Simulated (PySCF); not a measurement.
**triplet C6H12 at 3 levels**

Wanted: a comparison of 3 runs (UB2PLYP/6-31G*, UB3LYP/6-31G*, UBHLYP/6-31G*) of triplet C6H12. 

Program for the calculation: PySCF 2.14.0.

1 further run of the same task is left out (set aside as unsound or not needed).

## Step 1: The molecule

C6H12 has 18 atoms, charge 0, and is taken as a triplet. As SMILES of the parent species, `C/C=C/CCC`. Geometry: relaxed at GFN2-xTB. This is one conformer, not always the lowest. That shape belongs to the parent species and isn't relaxed for this state.

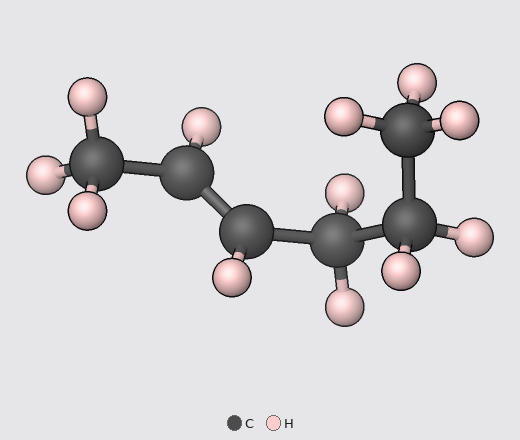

The structure, seen from a chosen angle (carbon dark grey, hydrogen pink).

## Step 2: A single-point energy at UB2PLYP/6-31G(d) (spherical functions) (run 1)

Input file input.py:

```python
from pyscf import gto, dft, mp

molecule = gto.M(
    atom='''
C    0.394820   0.137400   2.830940
C   -0.090830  -0.435680   1.540880
C    0.618160  -0.496460   0.426770
C    0.129090  -1.060720  -0.868860
C    0.125150  -0.003660  -1.978870
C   -0.848160   1.129170  -1.678720
H   -0.263120   0.943160   3.156780
H    0.390890  -0.625630   3.609560
H    1.404460   0.528640   2.728860
H   -1.101660  -0.824060   1.557780
H    1.628590  -0.106560   0.408910
H    0.784830  -1.883060  -1.170840
H   -0.879300  -1.459810  -0.742490
H    1.132850   0.403080  -2.091020
H   -0.149420  -0.479060  -2.923420
H   -0.579120   1.622510  -0.747320
H   -1.861050   0.744220  -1.580240
H   -0.836190   1.866520  -2.478700
''',
    max_memory=1860,
    verbose=3,
    spin=2,
    charge=0,
    basis='6-31g*',
)

mf = dft.UKS(molecule)
mf.xc = '0.53*HF + 0.47*B88, 0.73*LYP'
mf.grids.level = 5
mf.conv_tol = 1e-10
mf.kernel()
if not mf.converged:
    mf = mf.newton().run(mf.mo_coeff, mf.mo_occ)

pt = mp.MP2(mf, frozen=6).run()
energy = mf.e_tot + 0.27 * pt.e_corr
print('PT2 part  %.8f' % (0.27 * pt.e_corr))
print('E = %.10f Eh' % energy)
```

Run with:

```
$ OMP_NUM_THREADS=1 python input.py
```

Log:

```text
WARN: HOMO -0.00739021897185754 >= LUMO -0.274749646059821

converged SCF energy = -235.118492827476  <S^2> = 2.0113267  2S+1 = 3.0075417
E(UMP2) = -236.004765733438  E_corr = -0.886272905961826
E(SCS-UMP2) = -235.998866082506  E_corr = -0.880373255029273
PT2 part  -0.23929368
E = -235.3577865121 Eh
```

Run time: 92 s. Hardware: 1 thread of Arm Neoverse V2, shared host; peak memory 0.61 GiB.

## Step 3: The energy at UB3LYP/6-31G(d) (spherical functions) (run 2)

Input file input.py:

```python
from pyscf import gto, dft

system = gto.M(
    atom=[
    ('C', (0.394820, 0.137400, 2.830940)),
    ('C', (-0.090830, -0.435680, 1.540880)),
    ('C', (0.618160, -0.496460, 0.426770)),
    ('C', (0.129090, -1.060720, -0.868860)),
    ('C', (0.125150, -0.003660, -1.978870)),
    ('C', (-0.848160, 1.129170, -1.678720)),
    ('H', (-0.263120, 0.943160, 3.156780)),
    ('H', (0.390890, -0.625630, 3.609560)),
    ('H', (1.404460, 0.528640, 2.728860)),
    ('H', (-1.101660, -0.824060, 1.557780)),
    ('H', (1.628590, -0.106560, 0.408910)),
    ('H', (0.784830, -1.883060, -1.170840)),
    ('H', (-0.879300, -1.459810, -0.742490)),
    ('H', (1.132850, 0.403080, -2.091020)),
    ('H', (-0.149420, -0.479060, -2.923420)),
    ('H', (-0.579120, 1.622510, -0.747320)),
    ('H', (-1.861050, 0.744220, -1.580240)),
    ('H', (-0.836190, 1.866520, -2.478700)),
],
    max_memory=1860,
    basis='6-31g*',
    verbose=4,
    spin=2,
    charge=0,
)

calc0 = dft.UKS(system, xc='b3lyp')
calc0.conv_tol = 1e-10
calc0.grids.level = 5
calc0.kernel()
if not calc0.converged:
    calc0 = calc0.newton().run(calc0.mo_coeff, calc0.mo_occ)

energy = calc0.e_tot
print(f'total energy: {energy:.8f} hartree')
```

Run with:

```
$ OMP_NUM_THREADS=1 python input.py
```

Log:

```text
PySCF version 2.14.0

[... 73 lines left out ...]
[... the frontier-level lines of each cycle are left out ...]
[... 11 lines left out ...]
[... 11 lines left out ...]
[... 11 lines left out ...]
[... 11 lines left out ...]
[... 1 line left out ...]
cycle= 10 E= -235.680277836857  delta_E= -2.3e-09  |g|= 1.17e-05  |ddm|= 0.000121


cycle= 11 E= -235.680277836955  delta_E= -9.75e-11  |g|= 5.41e-06  |ddm|= 2.53e-05


Extra cycle  E= -235.680277836957  delta_E= -2.39e-12  |g|= 5.94e-06  |ddm|= 1.35e-05
converged SCF energy = -235.680277836957  <S^2> = 2.0066658  2S+1 = 3.0044406
total energy: -235.68027784 hartree
```

Wall time 84 s (1 thread of Arm Neoverse V2, shared host); peak memory 0.61 GiB.

## Step 4: The energy at UBHLYP/6-31G(d) (spherical functions) (run 3)

input.py: that of step 3 with these lines changed.

```diff
@@ -23,17 +23,16 @@
 ],
+    spin=2,
+    verbose=3,
+    basis='6-31g*',
     max_memory=1860,
-    basis='6-31g*',
-    verbose=4,
-    spin=2,
-    charge=0,
 )
 
-calc0 = dft.UKS(system, xc='b3lyp')
-calc0.conv_tol = 1e-10
-calc0.grids.level = 5
-calc0.kernel()
-if not calc0.converged:
-    calc0 = calc0.newton().run(calc0.mo_coeff, calc0.mo_occ)
+mf = dft.UKS(system, xc='bhandhlyp')
+mf.conv_tol = 1e-10
+mf.grids.level = 5
+mf.kernel()
+if not mf.converged:
+    mf = mf.newton().run(mf.mo_coeff, mf.mo_occ)
 
-energy = calc0.e_tot
-print(f'total energy: {energy:.8f} hartree')
+e_tot = mf.e_tot
+print('E(%s) = %.9f' % ('BHLYP', e_tot))
```

Run with:

```
$ OMP_NUM_THREADS=1 python input.py
```

Log:

```text
WARN: HOMO -0.0210585781555106 >= LUMO -0.285594731575883

converged SCF energy = -235.527128573623  <S^2> = 2.0095837  2S+1 = 3.0063824
E(BHLYP) = -235.527128574
```

It took 94 s on 1 thread of Arm Neoverse V2, shared host; peak memory 0.61 GiB.

## Step 5: All runs side by side

```tsv
run	level	frozen core orbitals	energy (Eh)	dipole moment (D)	HOMO energy (eV)	LUMO energy (eV)	wall time
1	UB2PLYP/6-31G* (spherical functions)	6	-235.357787	0.06	-3.41	-1.36	92 s
2	UB3LYP/6-31G* (spherical functions)	–	-235.680278	0.10	-1.91	–	84 s
3	UBHLYP/6-31G* (spherical functions)	–	-235.527129	0.07	-3.38	-1.89	94 s
```

## Step 6: Summary of results

```
                                 quantity          value
                      run 3: total energy  -235.52713 Eh
                     run 3: dipole moment         0.07 D
run 3: HOMO energy (highest over α and β)       -3.38 eV
 run 3: LUMO energy (lowest over α and β)       -1.89 eV
                              run 3: ⟨S²⟩          2.010
```

**Reading.** The dipole moment (its size) runs from 0.06 D (UB2PLYP/6-31G*) to 0.10 D (UB3LYP/6-31G*). A double hybrid's value is that of its SCF part. Totals of different functionals can't be ranked against each other. All runs together took 4.5 min, the longest 94 s.
